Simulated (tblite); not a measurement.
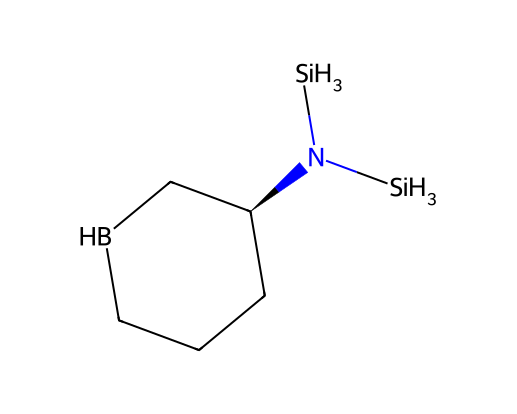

Source: calculation with tblite.

A structural formula.

### Give its SMILES.

[SiH3]N([SiH3])[C@@H]1CBCCC1

### Give the formula, hydrogens included.

C5H16BNSi2.

### An optimisation with GFN2-xTB gave a structure of which point group?

C1.

Timing: the GFN2-xTB harmonic vibrations run behind this (25 atoms in its input) needed 1.4 s on one thread of Arm Neoverse V1, with a peak memory of 0.18 GiB. The host was shared with other jobs, which can slow a run.
